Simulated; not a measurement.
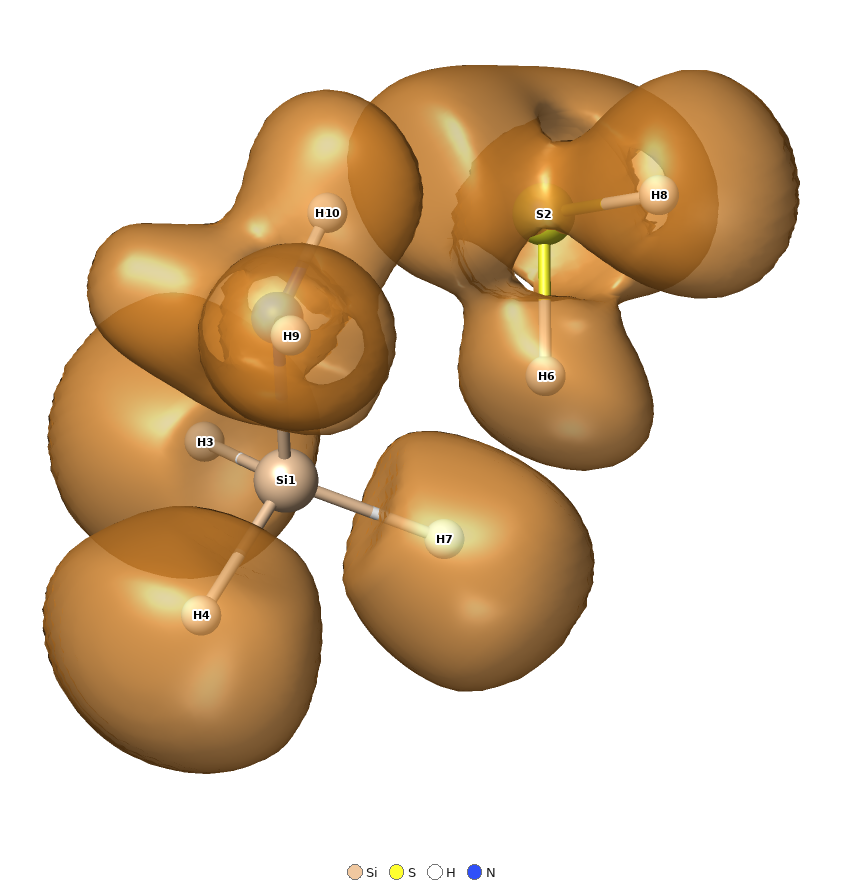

Figure 1: H5NSi···H2S. Isosurface of the electron localisation function at 0.75 (orange), seen at an oblique angle. Only the valence region is drawn (cores and ρ < 0.01 e/Å³ removed).

Not at a stationary point (largest force 1.1 eV/Å).

All numbers below come from RKS B3LYP/def2-SVP.

```xyz
10

Si   -0.6303   -0.9743    0.2283
S     2.2507    0.8995   -0.2417
H     0.2907   -1.8906   -0.5039
H    -1.8289   -1.7307    0.6993
N    -1.2075    0.2687   -0.8288
H     1.7506    0.2316    0.8297
H     0.0916   -0.5492    1.4152
H     1.8777    2.0992    0.2723
H    -2.0660    0.7616   -0.6010
H    -0.5288    0.8842   -1.2694
```

### What do the ELF domains correspond to?

The ELF exceeds this value in three regions around hydrogen nuclei, one joined region spread over several atoms (H, N), in which their bonds and any lone pairs are merged and one joined region spread over several atoms (H, S), in which their bonds and any lone pairs are merged.

Values along some short contacts:
H6···H7 (1.92 Å): the ELF dips to about 0.10 between them. Si–N (1.73 Å): the ELF peaks at about 0.90 between the atoms; a polar covalent bond.

The B3LYP/def2-SVP relaxation behind this (10 atoms in its input) needed 43 s of wall time on 2 threads of Arm Neoverse V1, with a peak memory of 0.16 GiB. Command: `dft run input.yaml --threads 2 --pin off --max-ram 3072MiB --backend cpu --events-out ev --progress --plain --runs-dir out`. The host was shared, so the time is rough. The program was a development build.
